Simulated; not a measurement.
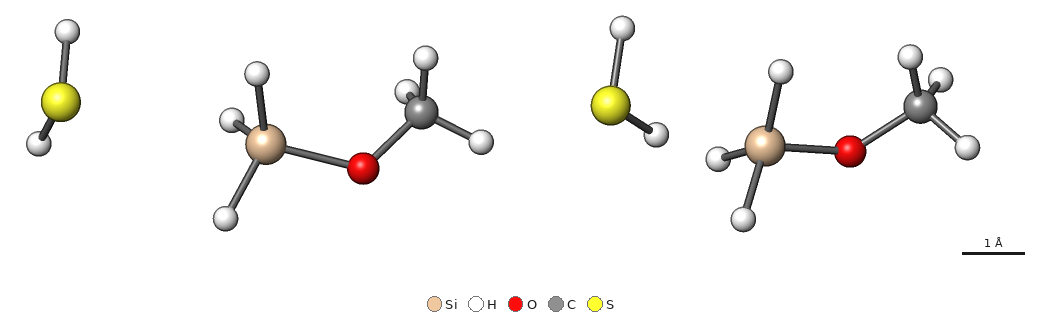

Two geometries of CH$_{8}$OSSi (started from a transition state, displaced along its imaginary mode), drawn at one scale. One is the start of a relaxation, the other its converged end. Style: ball-and-stick. Shown face on.

Level of theory: RKS PBE0-D4/def2-TZVP. Settings: force threshold 0.005 eV/Å; at most 200 steps.

Q: Which geometry has the lower energy?

A: The left one is the relaxed one. The atom that moves furthest after the best rigid fit is an H atom (1.60 Å). Largest moves by element: H 1.60 Å, O 0.95 Å, S 0.49 Å, C 0.36 Å, Si 0.35 Å. Near-neighbour distances that change, for instance: H–Si 1.905 → 3.779 Å, S–Si 2.638 → 3.443 Å, H–S 1.377 → 1.342 Å, H–Si 1.521 → 1.489 Å. Among the angles between lasting bonds that change: H–Si–H 133.8° → 108.6°, H–Si–O 89.5° → 109.7°, O–Si–H 116.1° → 105.5°. Among other motions, groups turn about O–Si by about 75°, C–O by about 70°. After 30 accepted moves (32 points after the start) the energy has fallen by 1.283 eV. Largest force component: 1.1 eV/Å at the start, 0.0016 eV/Å at the end. The line search rejected the trial steps at points 12, 20 of the run, counted from 0.

The PBE0-D4/def2-TZVP run behind this (12 atoms in its input) took 56 s of wall time on 4 threads (processor not recorded). The program was a development build.
